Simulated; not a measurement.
# Calculations on SiH3OF and related structures

## 1. Relaxation

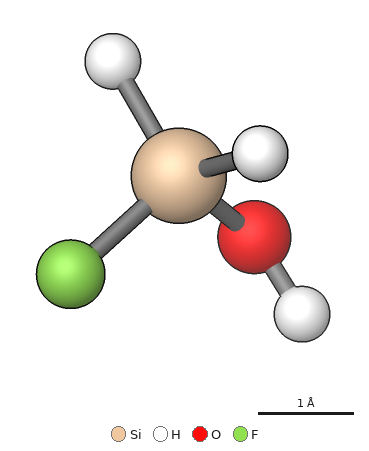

This is the input geometry for a relaxation of SiH$_{3}$OF. Style: ball-and-stick. Shown from a free direction.

It is one of the separated products of a reaction.

Theory: RKS PBE0-D4/def2-TZVP.

The input:
```yaml
crystal:
  periodic: [false, false, false]
  atoms:
    - {symbol: Si, position_ang: [1.499659, 0.232372, 0.194113]}
    - {symbol: H, position_ang: [1.838181, -0.577830, -0.995728]}
    - {symbol: H, position_ang: [2.615071, 1.047847, 0.703837]}
    - {symbol: O, position_ang: [0.236447, 1.219271, -0.036114]}
    - {symbol: F, position_ang: [1.135604, -0.853247, 1.342328]}
    - {symbol: H, position_ang: [-0.594330, 0.852745, -0.354332]}
basis:
  gaussian: {orbitals: def2-TZVP}
hamiltonian: {xc: pbe0, dispersion: d4}
relax: {f_tol: 0.005, max_steps: 200}
```

Run as
```bash
dft run in.yaml --threads 4 --pin off --events-out ev --progress --plain --max-ram 9574MiB
```

Q: What does the optimiser find from here?

A: The energy falls by 0.018 eV in 7 geometry steps. Largest force component: 0.79 eV/Å at the start, 0.0014 eV/Å at the end. The atom that moves furthest after the best rigid fit is H6 (0.079 Å). Largest moves by element: H 0.079 Å, F 0.046 Å, O 0.042 Å, Si 0.039 Å. Near-neighbour distances that change, for instance: Si1–F5 1.622 → 1.596 Å, Si1–O4 1.619 → 1.630 Å, O4–H6 0.962 → 0.958 Å. Cost: 6.5 s on 4 threads of Arm Neoverse V2 (shared host).

The structure at the end:

```xyz
6

Si    1.4911    0.2117    0.2259
H     1.7990   -0.5641   -0.9984
H     2.6075    1.0556    0.6892
O     0.2228    1.2101    0.0021
F     1.1760   -0.8657    1.3606
H    -0.5657    0.8735   -0.4253
```

After the run, drawn alike:

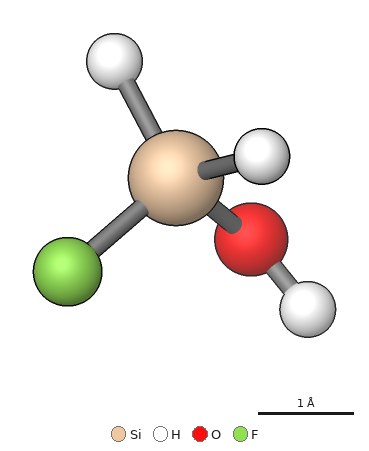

## 2. Relaxation

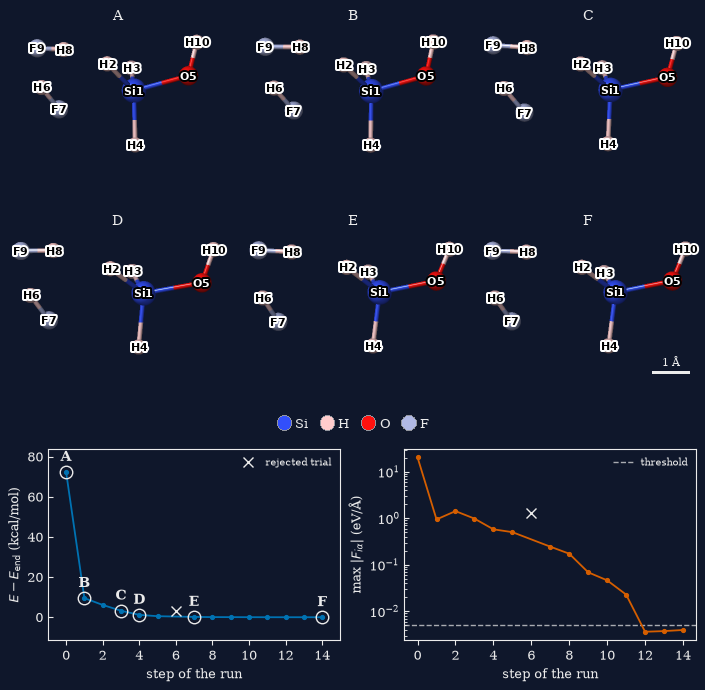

Frames of a relaxation of SiH6OF2 (started from a transition state, displaced along its imaginary mode), marked on the history of the run. The picture is a ball-and-stick view, seen at a tilt.

Method: RKS PBE0-D4/def2-TZVP.

The input:
```yaml
crystal:
  periodic: [false, false, false]
  atoms:
    - {symbol: Si, position_ang: [0.598243, 0.484043, -0.082222]}
    - {symbol: H, position_ang: [-0.843317, 0.362139, -0.092013]}
    - {symbol: H, position_ang: [1.310624, -0.572040, -0.898213]}
    - {symbol: H, position_ang: [1.236370, 0.969463, 1.162933]}
    - {symbol: O, position_ang: [0.637876, 1.832655, -1.019214]}
    - {symbol: H, position_ang: [-0.500495, -1.483058, 1.064971]}
    - {symbol: F, position_ang: [0.359495, -1.256815, 1.210850]}
    - {symbol: H, position_ang: [-1.416770, -0.741125, 0.120577]}
    - {symbol: F, position_ang: [-1.769084, -1.282798, 0.452577]}
    - {symbol: H, position_ang: [0.387059, 1.687533, -1.920248]}
basis:
  gaussian: {orbitals: def2-TZVP}
hamiltonian: {xc: pbe0, dispersion: d4}
relax: {f_tol: 0.005, max_steps: 200}
```

Launched with:
```bash
dft run in.yaml --threads 4 --pin off --events-out ev --progress --plain --max-ram 9574MiB
```

Q: What happens along the run?

A: The energy falls by 72.4 kcal/mol in 13 accepted moves (14 points after the start). Largest force component: 20 eV/Å at the start, 0.004 eV/Å at the end. The line search rejected the trial step at point 6 of the run, counted from 0. The atom that moves furthest after the best rigid fit is F7 (0.56 Å). Largest moves by element: F 0.56 Å, H 0.52 Å, O 0.38 Å, Si 0.34 Å. Some distances before and after: Si1–F7 2.182 → 3.070 Å, H8–F9 0.726 → 0.938 Å, Si1–H2 1.447 → 1.509 Å, H6–F7 0.901 → 0.933 Å. Bond angles that change, for instance: H2–Si1–O5 95.1° → 108.3°, H2–Si1–H4 117.6° → 108.6°, H3–Si1–O5 104.7° → 111.8°. From step 0 to 1: F9 moves most (0.19 Å), energy −62.9 kcal/mol. From step 1 to 3: H8 moves most (0.26 Å), energy −6.27 kcal/mol. From step 3 to 4: H10 moves most (0.19 Å), energy −2.08 kcal/mol. From step 4 to 7: F7 moves most (0.23 Å), energy −1.02 kcal/mol. From step 7 to 14: H6 moves most (0.08 Å), energy −0.15 kcal/mol.

```tsv
step	E − E(0), kcal/mol	largest force component, eV/Å	note
0	0.00	20.3041	
1	-62.85	0.9443	
2	-66.25	1.4270	
3	-69.13	0.9842	
4	-71.21	0.5789	
5	-71.86	0.5037	
6	-69.47	1.2768	rejected
7	-72.22	0.2455	
8	-72.31	0.1732	
9	-72.33	0.0689	
10	-72.36	0.0464	
11	-72.37	0.0229	
12	-72.38	0.0036	
13	-72.38	0.0038	
14	-72.38	0.0040
```

## 3. Reaction

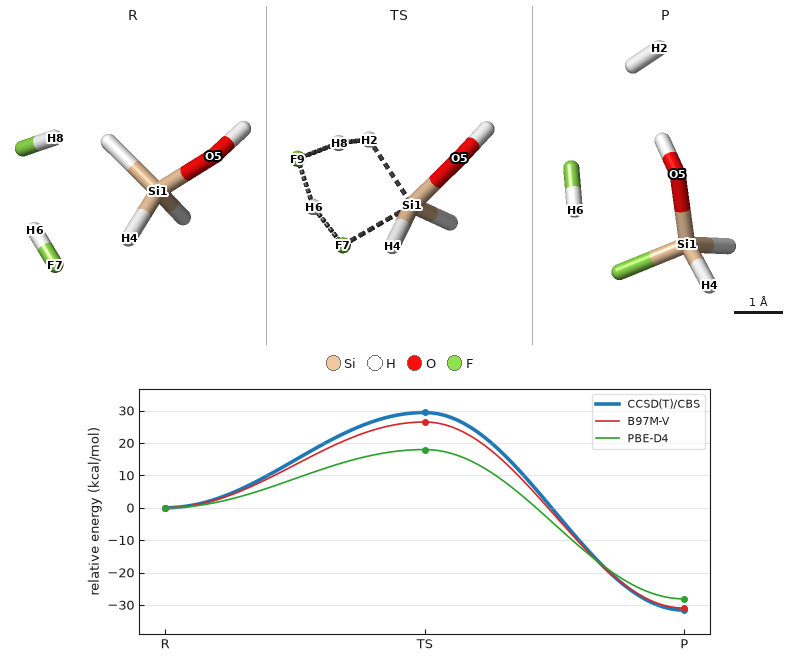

A reaction step of SiH₆OF₂, with its energy diagram. Style: stick. Shown at a tilt. Dashed sticks mark bonds that form or break.

Stationary points at PBE0-D4/def2-TZVP, single-point energies with CCSD(T)/CBS, B97M-V, PBE-D4 (def2-TZVPP where no basis is named). The energies are electronic, without zero-point or thermal terms, and both ends are the minima reached downhill from the saddle, with any fragments still in contact. CCSD(T)/CBS stands for a frozen-core estimate: MP2 correlation extrapolated from def2-TZVPP and def2-QZVPP, CCSD(T) minus MP2 from the smaller set.

> What happens, and what does it cost?

Counted by bonded pieces, R holds HF + HF + SiH₄O and P holds HF + H₂ + SiH₃OF. From R over the saddle to P, bonds form: F–Si (3.07 → 1.93 → 1.62 Å), H–H (1.57 → 0.92 → 0.75 Å), F–H (1.74 → 1.11 → 0.93 Å). Bonds break: H–Si (1.51 → 1.68 → 4.27 Å), F–H (0.93 → 1.16 → 1.80 Å), F–H (0.94 → 1.25 → 2.56 Å). The saddle has one imaginary mode, 1002i cm⁻¹. With CCSD(T)/CBS the barrier is 29.4 kcal/mol from R and 61.1 kcal/mol from P, and P lies 31.6 kcal/mol below R.

```tsv
level	barrier from R (kcal/mol)	barrier from P (kcal/mol)	P less R (kcal/mol)
CCSD(T)/CBS	29.4	61.1	−31.6
B97M-V	26.5	57.5	−31.0
PBE-D4	18.0	46.1	−28.1
```

Against CCSD(T)/CBS, B97M-V comes closest on the barrier from R (−2.9 kcal/mol) and PBE-D4 misses most (−11.4 kcal/mol).

## 4. Path

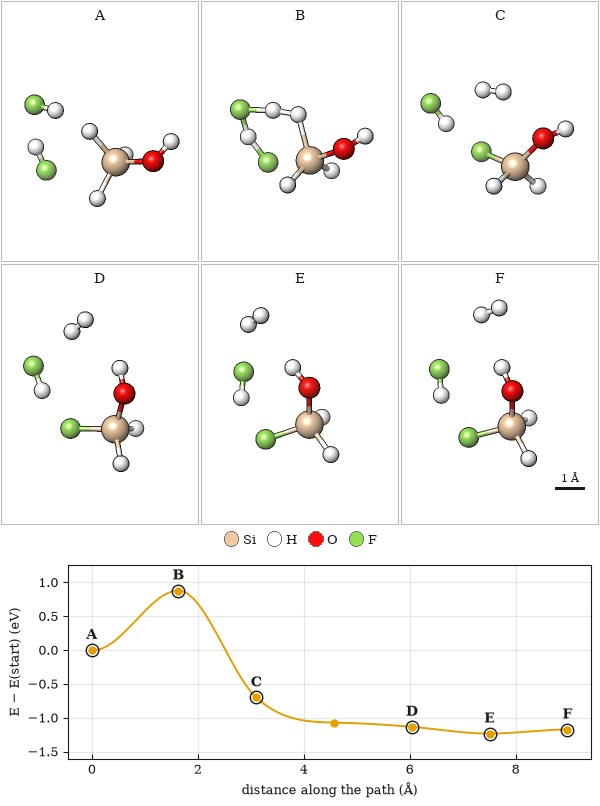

NEB run on SiH6OF2. Images are numbered from 0 (start) to 6 (end). Frames A to F are images 0, 1, 2, 4, 5, 6. The picture is a ball-and-stick view, seen at a tilt.

All numbers below come from RKS PBE0-D4/def2-SVP.

The input:
```yaml
crystal:
  periodic: [false, false, false]
  atoms:
    - {symbol: Si, position_ang: [0.633201, 0.746784, -0.292661]}
    - {symbol: H, position_ang: [-0.846901, 0.476918, -0.179528]}
    - {symbol: H, position_ang: [1.253883, -0.445776, -0.914624]}
    - {symbol: H, position_ang: [1.157090, 1.064363, 1.046543]}
    - {symbol: O, position_ang: [0.842783, 2.093234, -1.211605]}
    - {symbol: H, position_ang: [-0.463984, -1.912116, 1.357211]}
    - {symbol: F, position_ang: [0.425730, -1.703226, 1.545434]}
    - {symbol: H, position_ang: [-1.712764, -0.768384, 0.214870]}
    - {symbol: F, position_ang: [-1.996205, -1.579247, 0.591692]}
    - {symbol: H, position_ang: [0.707170, 2.027448, -2.157334]}
basis:
  gaussian: {orbitals: def2-SVP}
hamiltonian: {xc: pbe0, dispersion: d4}
neb:
  images: 5
  climbing: true
  max_iterations: 40
  initial_path: idpp
  final_atoms:
    - {symbol: Si, position_ang: [1.499659, 0.232372, 0.194113]}
    - {symbol: H, position_ang: [-2.367309, 0.728802, -1.557703]}
    - {symbol: H, position_ang: [1.838181, -0.577830, -0.995728]}
    - {symbol: H, position_ang: [2.615071, 1.047847, 0.703837]}
    - {symbol: O, position_ang: [0.236447, 1.219271, -0.036114]}
    - {symbol: H, position_ang: [-0.574788, -1.389469, 1.143299]}
    - {symbol: F, position_ang: [1.135604, -0.853247, 1.342328]}
    - {symbol: H, position_ang: [-2.410091, 0.127692, -1.113688]}
    - {symbol: F, position_ang: [-1.378442, -1.388185, 0.673986]}
    - {symbol: H, position_ang: [-0.594330, 0.852745, -0.354332]}
```

Launched with:
```bash
dft run in.yaml --threads 4 --pin off --events-out ev --progress --plain --max-ram 9574MiB
```

### Read off the barrier and say what moves.

Breaking: 2 F–H (0.93–0.94 → 1.80–2.56 Å), H–Si (1.51 → 4.27 Å). Forming: H–H (1.57 → 0.75 Å), F–H (1.74 → 0.93 Å), F–Si (3.07 → 1.62 Å). The highest point, image 1, lies 0.88 eV above the start and 2.05 eV above the end; the end is at −1.17 eV relative to the start. Image 5 lies below both ends, at −1.23 eV, so an end isn't at the bottom of its valley. The band converged in 24 iterations. The largest component of the band force went from 3.7 to 0.041 eV/Å. The climbing image converged on the top of the path. The largest force component is 0.49 eV/Å at the start and 0.67 eV/Å at the end; unless such forces sit on atoms held in place, that end is no minimum, and the barrier measured from it can be far off.

Cost: 2 min on 4 threads of Arm Neoverse V2, with other jobs on the host.
